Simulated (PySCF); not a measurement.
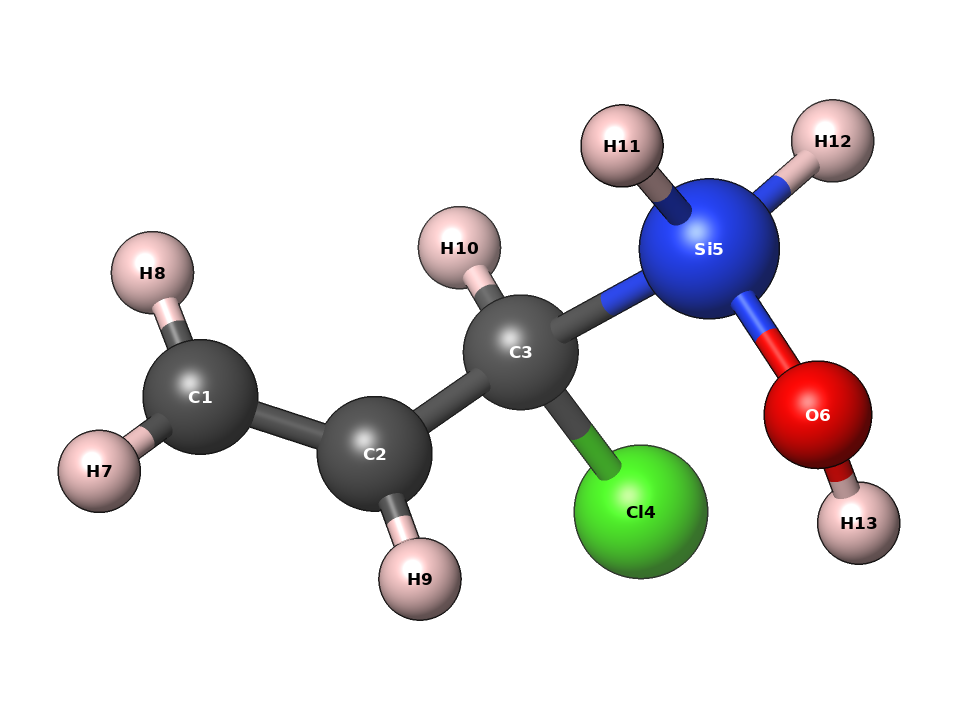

Computed geometry: GFN2-xTB optimisation. No frequency run is at hand to confirm it as a minimum. Properties computed with B3LYP/pcJ-1 indirect spin-spin coupling, non-relativistic, gas phase (PySCF 2.14.0). Isotopes: 13C, 1H, 17O, 29Si.

Give the spin–spin coupling constants of these pairs, with the number of bonds between them: Si5/O6, Si5/H12, Si5/H10, C1/Si5, Si5/H9.

| pair | bonds apart | J (Hz) |
| --- | --- | --- |
| Si5, O6 | 1 | −25.9 |
| Si5, H12 | 1 | −238.1 |
| Si5, H10 | 2 | −1.3 |
| C1, Si5 | 3 | −4.4 |
| Si5, H9 | 3 | −2.5 |

The geometry is semi-empirical. Around Si such bond lengths and angles can be off by a tenth of an ångström or more and by several degrees, and values that hang on the shape move with them.

The B3LYP/pcJ-1 indirect spin-spin coupling run behind this (13 atoms in its input) took 1.9 min (wall time) on one thread of Intel Xeon at 2.5 GHz, with a peak memory of 1 GiB. The host was shared, so the time is rough.
